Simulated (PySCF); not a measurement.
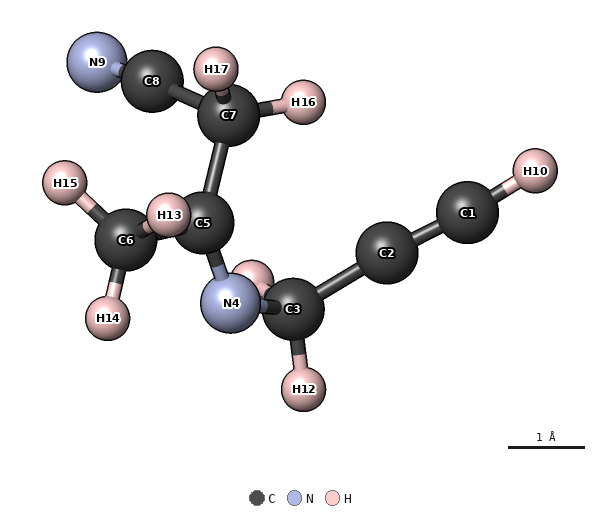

Figure 1. The structure (ball-and-stick view, seen at a tilt; atoms are numbered from 1 in the order of the input). Bond lengths as drawn: C–C 1.19 to 1.54 Å, C–H 1.05 to 1.16 Å and C–N 1.12 to 1.44 Å.

# C₇H₈N₂: NMR shielding calculation

System: C₇H₈N₂.
Method: GIAO PBE0/pcSseg-1 NMR shielding, non-relativistic, gas phase (PySCF 2.14.0).

The geometry comes from this level: GFN2-xTB, MD frame at 800 fs, 200 K. It belongs to a series of runs on one base structure; here: MD frame at 800 fs, 200 K. Figures and captions count atoms from 1; the log counts them from 0 in places.

**The input**
```
{"job": {"kind": "nmr", "xc": "PBE0", "basis": "pcSseg-1", "pop": false}, "charge": 0, "multiplicity": 1}
C      2.525700     1.016600     0.540300
C      1.695100     0.258900     0.939400
C      0.752900    -0.688100     1.515200
N     -0.568100    -0.138000     1.624700
C     -1.199300     0.354000     0.679700
C     -2.648300     0.698700     1.061900
C     -0.815500     0.630800    -0.733300
C     -1.191000    -0.570700    -1.476400
N     -1.395100    -1.559200    -1.970400
H      3.218500     1.682700     0.105200
H      0.749000    -1.633400     0.915700
H      1.015300    -1.029600     2.511400
H     -2.687200     1.861900     1.010500
H     -2.849500     0.389300     2.061500
H     -3.350800     0.435500     0.248300
H      0.247500     0.822600    -0.909900
H     -1.446300     1.410500    -1.142900
```

The first line tells a small driver script what to run in PySCF; the rest is the geometry in Å.

Command:
```bash
OMP_NUM_THREADS=1 python <driver script> task.json out
```

**Output**
```
coarse grid: 14688 points
cycle   1  E = -380.2795354207  dE =  1.380e+00  |g| = 6.187e-01  |ddm| = 3.939e+00
cycle   2  E = -380.0871688389  dE =  1.924e-01  |g| = 1.138e+00  |ddm| = 1.728e+00
cycle   3  E = -380.3651595537  dE = -2.780e-01  |g| = 1.900e-01  |ddm| = 1.055e+00
cycle   4  E = -380.3731118147  dE = -7.952e-03  |g| = 4.580e-02  |ddm| = 1.754e-01
cycle   5  E = -380.3735031535  dE = -3.913e-04  |g| = 2.039e-02  |ddm| = 4.719e-02
cycle   6  E = -380.3735865866  dE = -8.343e-05  |g| = 6.412e-03  |ddm| = 1.964e-02
cycle   7  E = -380.3735952562  dE = -8.670e-06  |g| = 1.821e-03  |ddm| = 5.737e-03
final grid: 143416 points
cycle   8  E = -380.4277156567  dE = -4.243e-05  |g| = 7.696e-03  |ddm| = 4.266e-02
cycle   9  E = -380.4276973171  dE =  1.834e-05  |g| = 1.157e-02  |ddm| = 1.842e-02
cycle  10  E = -380.4277290219  dE = -3.170e-05  |g| = 3.127e-03  |ddm| = 1.113e-02
cycle  11  E = -380.4277313926  dE = -2.371e-06  |g| = 2.507e-04  |ddm| = 2.251e-03
cycle  12  E = -380.4277314059  dE = -1.327e-08  |g| = 1.106e-04  |ddm| = 3.628e-04
cycle  13  E = -380.4277314087  dE = -2.812e-09  |g| = 3.137e-05  |ddm| = 1.485e-04
cycle  14  E = -380.4277314089  dE = -1.684e-10  |g| = 1.498e-05  |ddm| = 4.027e-05
```

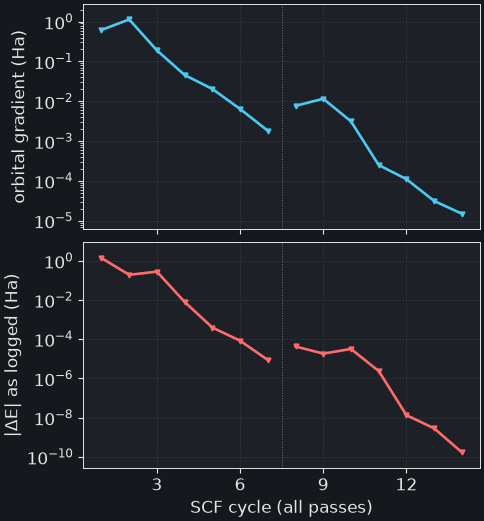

Figure 2. Convergence of the self-consistent field: orbital gradient and size of the energy change against the SCF cycle. The dotted line marks the change from a coarse to the final integration grid. The first 7 cycles use a coarse grid, the final grid takes over at cycle 8, and the field converges after 14 cycles in all.

```
converged SCF energy = -380.4277314089

GIAO shielding tensors (ppm)
atom      isotropic    diamagn.    paramagn.     s11        s22        s33       span
  0 C      105.939     259.693    -153.754     33.689     42.176    241.952    208.263
  1 C      102.256     267.409    -165.154      4.265      9.977    292.525    288.260
  2 C      146.286     246.303    -100.017    131.993    133.728    173.138     41.145
  3 N      -81.328     331.771    -413.099   -384.829   -111.038    251.882    636.711
  4 C       20.880     254.206    -233.326    -77.261     17.302    122.598    199.860
  5 C      144.293     250.123    -105.830    113.423    133.457    185.998     72.575
  6 C      169.716     251.147     -81.432    154.863    174.204    180.080     25.217
  7 C       71.687     264.515    -192.827    -38.509    -37.727    291.298    329.808
  8 N      -24.306     341.338    -365.643   -198.079   -185.227    310.389    508.467
  9 H       29.752      34.243      -4.491     24.719     25.188     39.350     14.631
 10 H       27.045      30.069      -3.024     24.330     25.877     30.927      6.597
 11 H       26.631      27.561      -0.930     22.109     26.057     31.727      9.617
 12 H       28.087      26.834       1.253     25.703     26.625     31.933      6.230
 13 H       29.440      29.031       0.409     25.929     28.031     34.361      8.432
 14 H       28.622      28.145       0.476     25.561     28.485     31.819      6.259
 15 H       26.810      31.715      -4.905     21.398     25.442     33.592     12.194
 16 H       29.011      30.008      -0.998     26.217     27.307     33.508      7.291
```

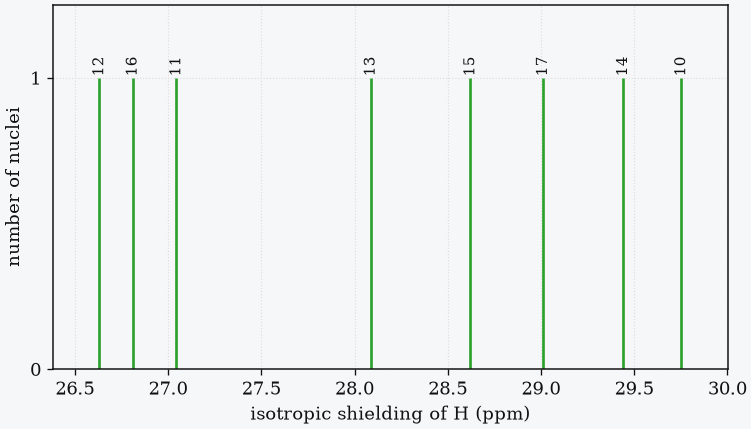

Figure 3. Isotropic shieldings of the hydrogen nuclei in this fixed geometry, labelled by atom number; shielding grows to the right, so chemical shift grows to the left. The least shielded is H12 (26.6 ppm), the most shielded H10 (29.8 ppm).

**Summary**

```csv
quantity,value
outcome,converged
total energy,−380.427731 hartree
HOMO,−7.33 eV
LUMO,−0.63 eV
dipole moment,3.19 D
"isotropic shielding, C",20.9 to 169.7 ppm
"isotropic shielding, N",−81.3 to −24.3 ppm
"isotropic shielding, H",26.6 to 29.8 ppm
hardware,"1 CPU thread, shared host"
wall time,41 s
peak memory,0.88 GiB
```

Hardware: one thread of Intel Xeon at 2.7 GHz. The machine was shared with other jobs.
